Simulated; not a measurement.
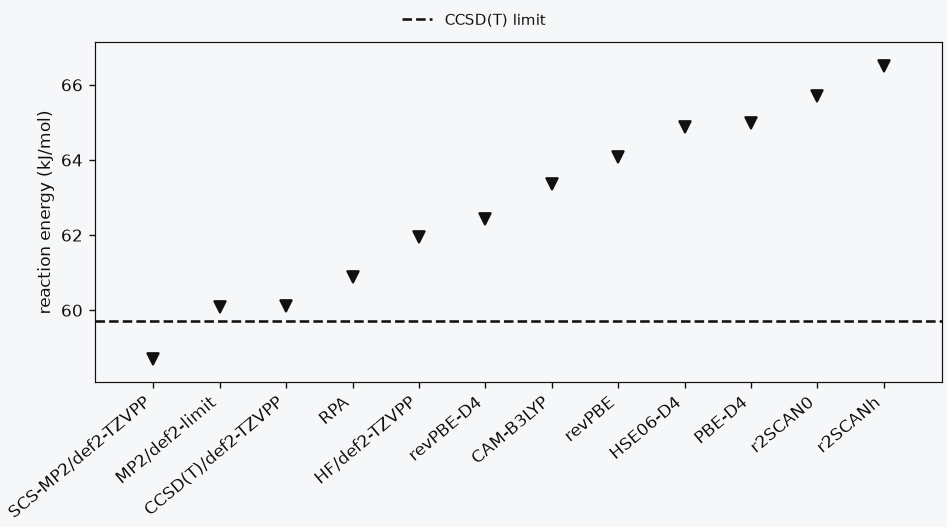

Electronic reaction energy of C₂H₅BO (OB1CC1) + TiBrF₃ ([F][Ti]([F])([F])[Br]) → C₂H₄BBr (BrB1CC1) + TiHOF₃ ([OH][Ti]([F])([F])[F]) (SMILES in brackets) at several levels (functionals in def2-TZVPP unless a basis is named), isolated molecules at PBE0-D4 triple-zeta geometries, minima by their frequencies, no zero-point or thermal terms. The line is frozen-core CCSD(T) at the basis limit (MP2 extrapolated from triple and quadruple zeta, plus CCSD(T) less MP2 in a smaller set). RPA holds a correlation term that converges slowly with the basis, so part of the distance to the limit is basis error. No dispersion term is added to CAM-B3LYP, revPBE, r2SCAN0 and r2SCANh. The distance of SCS-MP2/def2-TZVPP and CCSD(T)/def2-TZVPP to the limit includes basis error.

**What do zero-point energy and temperature add?**

Zero-point change −9.1 kJ/mol; at 298.15 K and 1 bar the CCSD(T) limit plus thermal terms gives an enthalpy of reaction of 53.0 and a free energy of 45.7 kJ/mol (harmonic PBE0-D4 modes, ideal gas).

**Which level comes closest to the line (CCSD(T) limit), and which misses most?**

Closest MP2/def2-limit (60.1 kJ/mol) and CCSD(T)/def2-TZVPP (60.1 kJ/mol), against 59.7 kJ/mol; farthest r2SCANh (66.5 kJ/mol).

Caveats: no scalar relativity up to krypton; outer-core shells are correlated without core-valence functions, which makes the correlated values less sure.
